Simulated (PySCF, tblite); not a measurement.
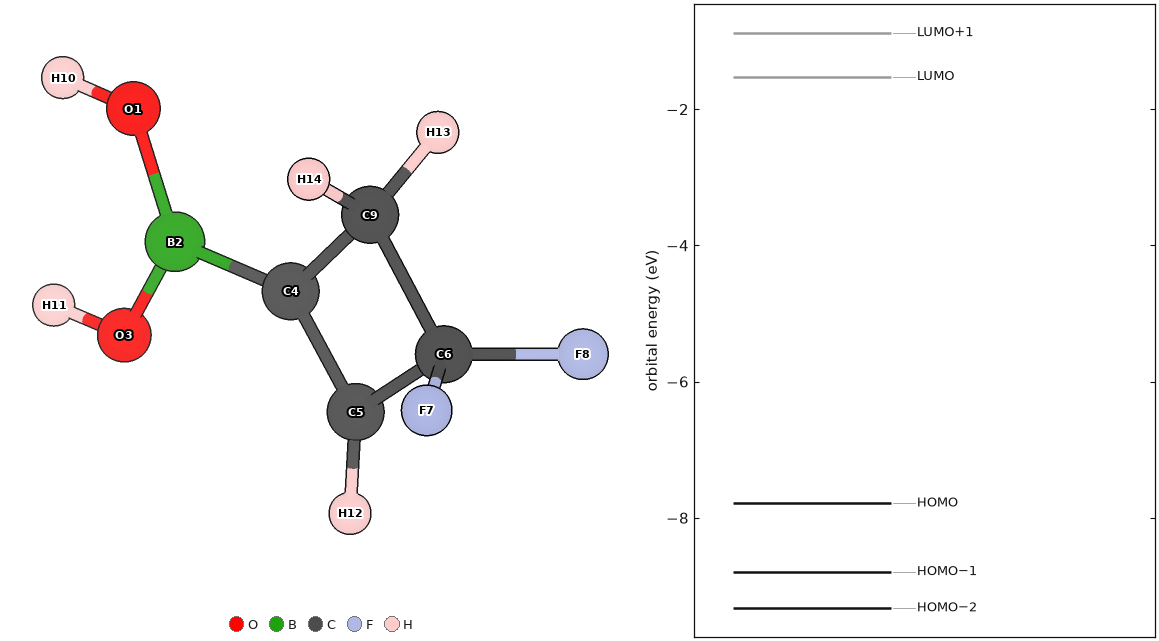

C₄H₅BF₂O₂, SMILES OB(O)C1=CC(F)(F)C1. Kohn-Sham orbital energies near the frontier, B3LYP/def2-SVPD in PySCF, at a GFN2-xTB geometry (a minimum by its frequencies), isolated molecule; empty levels in grey, levels within 0.03 eV side by side.

### Where do the frontier orbitals lie?

HOMO at −7.79 eV, LUMO at −1.52 eV, 6.26 eV apart.

### List the levels with the atoms that carry most of them (a dash for levels above zero or within 0.03 eV of another, where shares mean little).

```
orbital  energy (eV)              Löwdin shares
 LUMO+1        −0.88   B2 31 %, O1/O3 19 % each
   LUMO        −1.52  C4 28 %, C5 28 %, B2 15 %
   HOMO        −7.79  C5 34 %, C4 30 %, C9 10 %
 HOMO−1        −8.79  C6 20 %, C9 18 %, C5 17 %
 HOMO−2        −9.33  C4 26 %, C9 21 %, B2 12 %
```

Caveats: the tight-binding geometry is rougher than a DFT one and adds to the error; one conformer of a flexible molecule; empty levels above zero depend strongly on the basis.

Wall-clock with 14 atoms in the input: TDDFT B3LYP/def2-SVPD in PySCF, 45 s, on one thread of Arm Neoverse V1. Time covers all that its run computed. The hosts were shared with other jobs.
